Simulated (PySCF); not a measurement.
## Excited-state calculation, with input and output: C3H4F3N

The run: excited-state calculation of C3H4F3N, SMILES FC(F)F.[C-]#[N+]C. Method and program: TDDFT CAM-B3LYP/def2-SVPD, vertical, gas phase, core orbitals frozen in the response (PySCF 2.14.0).

The geometry comes from this level: PBE0-D3(BJ)/def2-SVP.

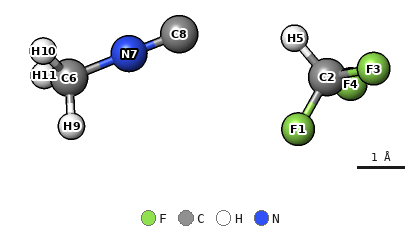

Figure 1. The structure as given in the input (ball-and-stick view, seen on its broad side; atoms are numbered from 1 in the order of the input). Bond lengths as drawn: C–F 1.33 Å, C–H 1.10 Å and C–N 1.17 to 1.41 Å.

## Input
```
{"job": {"kind": "uv", "xc": "CAM-B3LYP", "basis": "def2-SVPD", "nstates": 6, "ntriplets": 2, "ip": false}, "charge": 0, "multiplicity": 1, "parts": [{"atoms": "0-4", "charge": 0, "multiplicity": 1}, {"atoms": "5-10", "charge": 0, "multiplicity": 1}]}
F     -0.637578    -0.761896    -0.713156
C      0.227392     0.052114    -0.110974
F      1.249080    -0.678135     0.330236
F      0.689959     0.912093    -1.014997
H     -0.271200     0.581442     0.714917
C     -5.217394     0.399012     1.157727
N     -3.834733     0.643731     1.253969
C     -2.682619     0.833879     1.324196
H     -5.403565    -0.452610     0.487564
H     -5.630185     0.167244     2.150205
H     -5.731655     1.284833     0.757833
```

The first line tells a small driver script what to run in PySCF; the rest is the geometry in Å.

Run on 1 CPU thread, shared host.

Launch command:
```bash
OMP_NUM_THREADS=1 python <driver script> task.json out
```

## Log
```
coarse grid: 10064 points
cycle   1  E = -470.2862144807  dE =  8.367e-01  |g| = 8.437e-01  |ddm| = 4.106e+00
cycle   2  E = -470.2549596509  dE =  3.125e-02  |g| = 1.018e+00  |ddm| = 1.628e+00
cycle   3  E = -470.4168356185  dE = -1.619e-01  |g| = 5.529e-02  |ddm| = 9.094e-01
cycle   4  E = -470.4172912975  dE = -4.557e-04  |g| = 2.577e-02  |ddm| = 7.419e-02
cycle   5  E = -470.4173853437  dE = -9.405e-05  |g| = 1.366e-02  |ddm| = 3.013e-02
cycle   6  E = -470.4174235498  dE = -3.821e-05  |g| = 2.388e-03  |ddm| = 1.166e-02
cycle   7  E = -470.4174249248  dE = -1.375e-06  |g| = 3.568e-04  |ddm| = 3.750e-03
final grid: 100920 points
cycle   8  E = -470.4826260900  dE = -2.818e-05  |g| = 4.132e-03  |ddm| = 4.167e-02
cycle   9  E = -470.4826255990  dE =  4.910e-07  |g| = 4.655e-03  |ddm| = 6.892e-03
cycle  10  E = -470.4826289129  dE = -3.314e-06  |g| = 3.230e-04  |ddm| = 3.210e-03
cycle  11  E = -470.4826289251  dE = -1.219e-08  |g| = 2.307e-04  |ddm| = 5.164e-04
cycle  12  E = -470.4826289352  dE = -1.015e-08  |g| = 7.988e-05  |ddm| = 2.238e-04
cycle  13  E = -470.4826289366  dE = -1.340e-09  |g| = 7.355e-06  |ddm| = 7.710e-05
cycle  14  E = -470.4826289366  dE = -1.114e-11  |g| = 3.220e-06  |ddm| = 1.512e-05
converged SCF energy = -470.4826289366

Static polarisability (au): isotropic 49.179, principal 41.910 42.474 63.152

Singlet excitations
state   eV       nm        f      main configurations
  1   7.8920    157.1   0.00005   H-2->L+1 0.46, H-1->L+2 0.45
  2   8.1710    151.7   0.07351   H->L+1 0.60, H-1->L+1 0.15, H-2->L+2 0.14
  3   8.1924    151.3   0.00257   H-1->L+2 0.43, H-2->L+1 0.41
  4   8.2042    151.1   0.02457   H->L+1 0.31, H-2->L+2 0.24, H-1->L+1 0.24
  5   8.2177    150.9   0.05492   H->L+2 0.87
  6   8.9640    138.3   0.03662   H->L 0.89

Triplet excitations (Tamm-Dancoff, eV): 5.9978 6.0219

== part 1 alone, relaxed ==
coarse grid: 4968 points
cycle   1  E = -337.7547662237  dE =  6.242e-01  |g| = 8.346e-01  |ddm| = 2.382e+00
cycle   2  E = -337.7182518137  dE =  3.651e-02  |g| = 1.021e+00  |ddm| = 1.309e+00
cycle   3  E = -337.8801228177  dE = -1.619e-01  |g| = 4.921e-02  |ddm| = 7.155e-01
cycle   4  E = -337.8805057333  dE = -3.829e-04  |g| = 1.416e-02  |ddm| = 4.786e-02
cycle   5  E = -337.8805459413  dE = -4.021e-05  |g| = 1.619e-03  |ddm| = 1.488e-02
cycle   6  E = -337.8805467686  dE = -8.273e-07  |g| = 2.292e-04  |ddm| = 3.456e-03
final grid: 51392 points
cycle   7  E = -337.9222650944  dE = -1.705e-05  |g| = 3.520e-03  |ddm| = 2.162e-02
cycle   8  E = -337.9222645354  dE =  5.590e-07  |g| = 4.090e-03  |ddm| = 4.513e-03
cycle   9  E = -337.9222669957  dE = -2.460e-06  |g| = 9.684e-05  |ddm| = 2.368e-03
cycle  10  E = -337.9222669979  dE = -2.177e-09  |g| = 4.214e-05  |ddm| = 1.460e-04
cycle  11  E = -337.9222669982  dE = -3.110e-10  |g| = 1.326e-05  |ddm| = 4.027e-05
converged SCF energy = -337.9222669982

Static polarisability (au): isotropic 18.295, principal 17.621 18.630 18.633

Singlet excitations
state   eV       nm        f      main configurations
  1  10.9633    113.1   0.02208   H->L 0.96
  2  11.6426    106.5   0.00000   H-1->L 0.96
  3  11.9951    103.4   0.00018   H->L+2 0.54, H-2->L 0.34
  4  11.9955    103.4   0.00018   H->L+3 0.54, H-3->L 0.34
  5  12.3412    100.5   0.25210   H->L+1 0.95
  6  12.4985     99.2   0.13629   H-2->L 0.59, H->L+2 0.33

Triplet excitations (Tamm-Dancoff, eV): 10.3695 11.5128

== part 2 alone, relaxed ==
coarse grid: 5096 points
cycle   1  E = -132.5218650080  dE =  2.224e-01  |g| = 1.706e-01  |ddm| = 3.034e+00
cycle   2  E = -132.5262533183  dE = -4.388e-03  |g| = 1.386e-01  |ddm| = 4.371e-01
cycle   3  E = -132.5298798768  dE = -3.627e-03  |g| = 6.787e-02  |ddm| = 1.612e-01
cycle   4  E = -132.5308220424  dE = -9.422e-04  |g| = 1.735e-02  |ddm| = 5.915e-02
cycle   5  E = -132.5308845723  dE = -6.253e-05  |g| = 2.300e-03  |ddm| = 1.894e-02
cycle   6  E = -132.5308861623  dE = -1.590e-06  |g| = 6.983e-04  |ddm| = 4.467e-03
final grid: 49528 points
cycle   7  E = -132.5541176763  dE = -1.107e-05  |g| = 1.472e-03  |ddm| = 2.865e-02
cycle   8  E = -132.5541176087  dE =  6.762e-08  |g| = 1.609e-03  |ddm| = 4.396e-03
cycle   9  E = -132.5541181543  dE = -5.456e-07  |g| = 4.378e-04  |ddm| = 1.452e-03
cycle  10  E = -132.5541181934  dE = -3.914e-08  |g| = 7.213e-05  |ddm| = 3.695e-04
cycle  11  E = -132.5541181946  dE = -1.221e-09  |g| = 1.876e-05  |ddm| = 1.316e-04
cycle  12  E = -132.5541181947  dE = -9.359e-11  |g| = 2.307e-06  |ddm| = 2.945e-05
converged SCF energy = -132.5541181947

Static polarisability (au): isotropic 30.100, principal 24.765 24.765 40.770

Singlet excitations
state   eV       nm        f      main configurations
  1   7.9604    155.8   0.00000   H-1->L+1 0.47, H-2->L+2 0.46
  2   8.1890    151.4   0.07641   H->L+1 0.93
  3   8.1891    151.4   0.07640   H->L+2 0.93
  4   8.2674    150.0   0.00011   H-2->L+1 0.36, H-1->L+2 0.36, H-2->L+2 0.10
  5   8.2675    150.0   0.00010   H-2->L+2 0.36, H-1->L+1 0.36, H-2->L+1 0.10
  6   8.7068    142.4   0.02546   H->L 0.91

Triplet excitations (Tamm-Dancoff, eV): 5.8793 5.8794
```

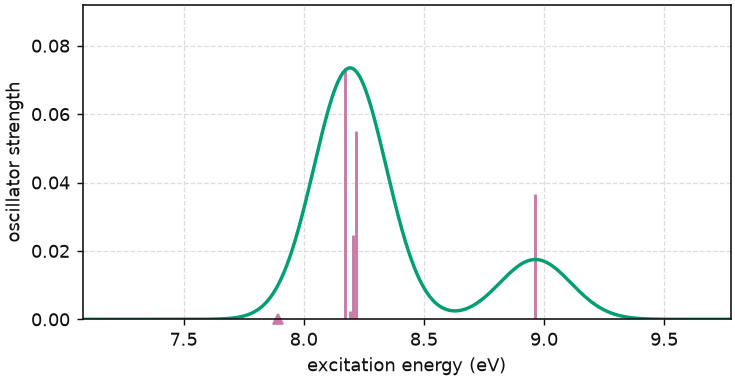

Figure 2. Computed excitations as sticks (degenerate states added up, dark ones marked on the axis), with a Gaussian envelope of 0.35 eV full width at half maximum, scaled to the tallest. Of the 6 states the lowest lies at 7.89 eV (f = 0.000); the strongest line is at 8.17 eV, or 152 nm (f = 0.074).

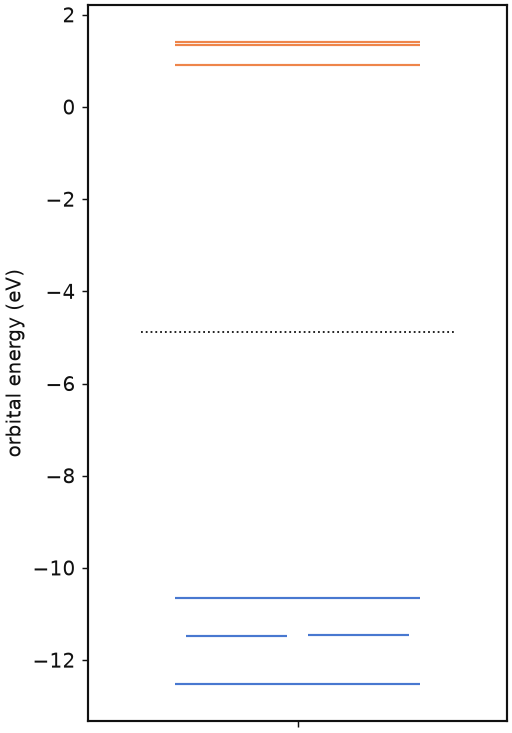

Figure 3. Orbital energies near the frontier; the dotted line parts filled from empty levels, and levels within 0.02 eV of each other stand side by side. Highest filled −10.64 eV, lowest empty 0.90 eV, 11.54 eV apart.

## Key numbers

```csv
quantity,value
outcome,converged
total energy,−470.482629 hartree
HOMO,−10.64 eV
LUMO,0.90 eV
dipole moment,5.25 D
mean polarisability,49.18 a.u.
lowest singlet excitation,7.89 eV
wall time,77 s
peak memory,0.79 GiB
```

Hardware: one thread of Intel Xeon at 2.5 GHz. The machine was shared with other jobs.
